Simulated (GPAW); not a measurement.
# Where the electrons go in FeSb

FeSb in the hexagonal space group P6₃/mmc, a = 4.039 Å and c = 5.016 Å. The map shows the electron density less that of free, spherical, neutral atoms set at the same places, in a plane through a Fe atom and its nearest neighbour. It comes from a density by PBE in GPAW (a 450 eV cutoff and 7 × 7 × 5 k-points). The geometry is the one relaxed with PBE. The run is spin-polarised and started ferromagnetic. Orange marks more electrons than in the free atoms, purple fewer; grey discs hide the 0.65 Å about each nucleus in or near the plane.

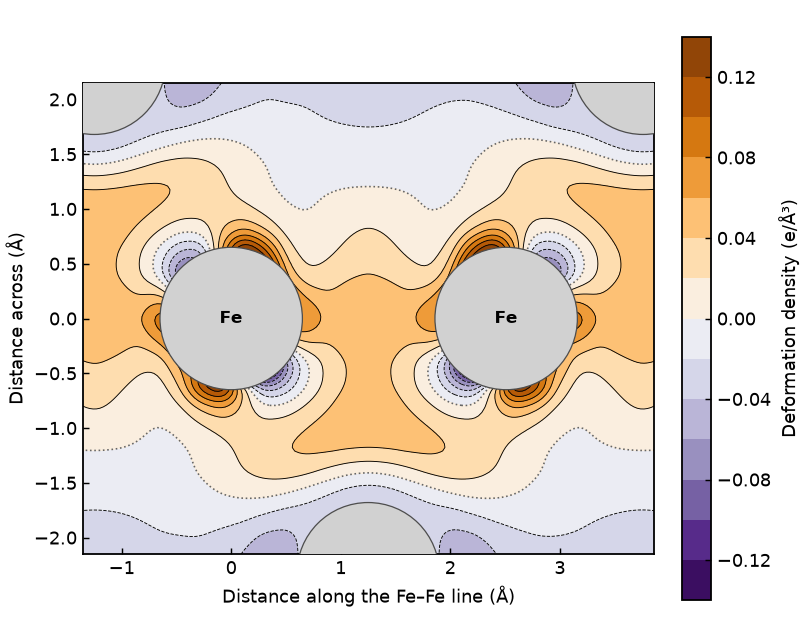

## Read from the plot

1. Does electron density gather or thin out halfway between the two atoms?
2. How far apart are the two atoms?
3. What would the map show for atoms that didn't interact?

## Answers

1. It gathers: the map stands at 0.053 e/Å³ there.
2. 2.51 Å, read along the horizontal axis.
3. Zero everywhere, since the free atoms' density is taken off.

In the whole cell, more than half an ångström from the nuclei, the deformation density runs from −0.210 to 0.273 e/Å³.

Values given without a source come from calculations.

Run time: 26 s on 4 MPI ranks of Arm Neoverse V1, shared host (GPAW, SCF and density, PBE, spin-polarised, FeSb, 4 atoms, k-mesh 7×7×5, cutoff 450 eV).
